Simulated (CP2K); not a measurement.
# Pair distribution of 80SiO₂–10CaO–10Al₂O₃ (mol %) glass

An 80SiO₂–10CaO–10Al₂O₃ (mol %) glass at 2.47 g/cm³. The cell comes from a melt at 4000 K, run with the pair potential of Pedone and co-workers (2006) and cooled to 300 K at 60 K/ps. After that cell and atoms were relaxed with PBE in CP2K, which took the density from 2.41 to 2.47 g/cm³. g(r) compares the number of pairs at each distance with that of a uniform spread of atoms, here smoothed by 0.05 Å. Other pairs aren't drawn.

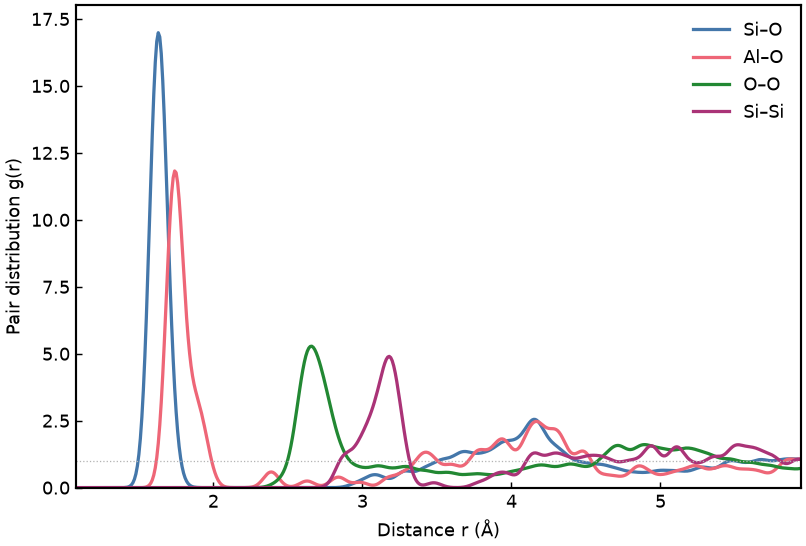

The Si–O bonds average 1.64 Å, with a spread of 0.03 Å, and no Si–O pair lies between 1.77 and 2.94 Å, so neighbours can be counted without a choice of cutoff: every Si atom has four. The first O–O peak is at 2.67 Å, 1.63 times the bond length; in a regular tetrahedron the edge is 1.63 times the distance from the centre to a corner. The Al–O bonds average 1.78 Å, with a spread of 0.07 Å. Any cutoff between 1.97 and 2.37 Å counts the same neighbours: every Al atom has four. Beyond 5.9 Å, half the width of the box, the cell's own copies would show.

Unless a measurement is named, the values are calculated.

Run time: 29 min on 4 MPI ranks of Arm Neoverse V1, shared host (CP2K, relaxation, PBE, CaAl2Si8O20, 124 atoms, k-mesh 1×1×1, basis DZVP-MOLOPT-SR-GTH).
